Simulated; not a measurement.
# CH5NOSi: what the fields show

The calculation's input:

```
crystal:
  periodic: [false, false, false]
  atoms:
    - { symbol: C, position_ang: [-0.5472, -0.9912, -1.995] }
    - { symbol: O, position_ang: [-0.6124, 0.0585, -2.4446] }
    - { symbol: Si, position_ang: [0.3475, 0.7864, 0.8028] }
    - { symbol: "N", position_ang: [-0.1231, -0.7633, 0.1535] }
    - { symbol: H, position_ang: [1.5809, 1.1302, 0.104] }
    - { symbol: H, position_ang: [-0.7707, 1.6741, 0.5018] }
    - { symbol: H, position_ang: [0.5819, 0.7454, 2.2513] }
    - { symbol: H, position_ang: [-1.0153, -1.1336, 0.4452] }
    - { symbol: H, position_ang: [0.5585, -1.5064, 0.1809] }
basis:
  gaussian: { orbitals: "6-31G" }
hamiltonian:
  xc: b3lyp
  dispersion: d4
relax:
  f_tol: 0.02
  max_steps: 40
output:
  orbitals: {}
```

Launched as:

```sh
dft run input.yaml --threads 1 --pin off --max-ram 2048MiB --backend cpu --events-out ev --progress --plain --runs-dir out
```

The fields are those of the run's last geometry, not of the input's.

At this geometry the atoms fall into two loosely joined parts.

All numbers below come from RKS B3LYP-D4/6-31G.

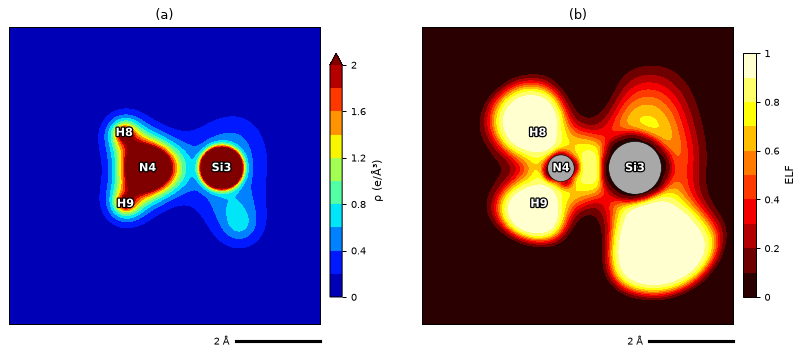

Figure 1. (a) total electron density; (b) ELF on the plane of atoms Si3, N4 and H8. Grey discs cover the atomic cores in the ELF map.

What do the fields say about this system?

Answer.
- The plane passes through Si, N and H nuclei.
- Si–N (1.77 Å): ρ is about 0.85 e/Å³ halfway; the ELF peaks at about 0.90 between the atoms: a shared but strongly polarised pair.
- N–H (1.01 Å): ρ is about 2.7 e/Å³ halfway; the ELF climbs to about 1 towards the hydrogen, as it does in any bond to H: an ordinary covalent bond to hydrogen.

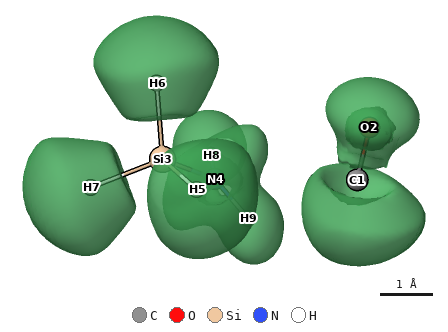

Figure 2. Isosurface of the ELF at 0.75 (green), seen from one side. Core shells and regions of very low density are left out.

Where are the electrons localised?

Answer. At this value the surface marks out three regions around hydrogen nuclei, one region on O in which the atom's valence shell and bonds are merged, one lobe on C, pointing away from the bonds (lone pairs) and one joined region spread over several atoms (H, N), in which their bonds and any lone pairs are merged. Along the contacts the grid gives the following. C–O (1.16 Å): the ELF peaks at about 0.90 between the atoms: a short, multiple covalent bond.

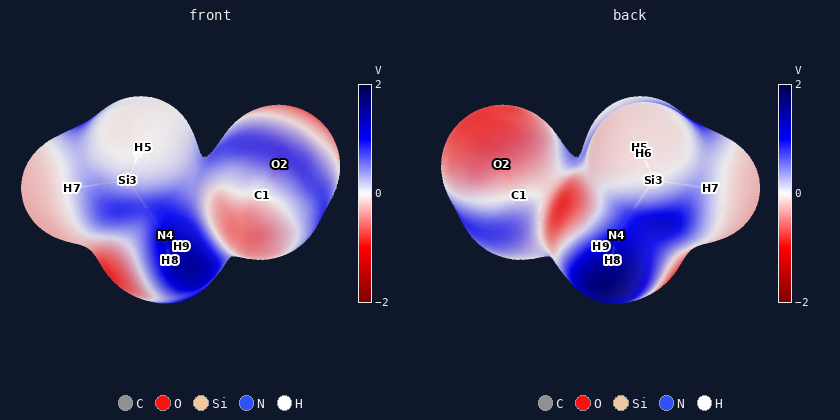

Figure 3. The electrostatic potential painted on the density surface at 0.002 e/bohr³, seen from the front and from behind; the colour scale runs from red (negative) to blue (positive).

Describe the electrostatic potential map.

Answer. The most negative region (about −0.8 V, or −18 kcal/mol for a unit charge) lies over O2 and N4, the most positive (about +1.7 V, or +39 kcal/mol for a unit charge) over H8.

Cost: the B3LYP-D4/6-31G relaxation behind this (9 atoms in its input) took 73 s on one thread of Intel Xeon Platinum 8581C (Emerald Rapids), with a peak memory of 0.17 GiB. The host was shared with other jobs. The program was a development build.
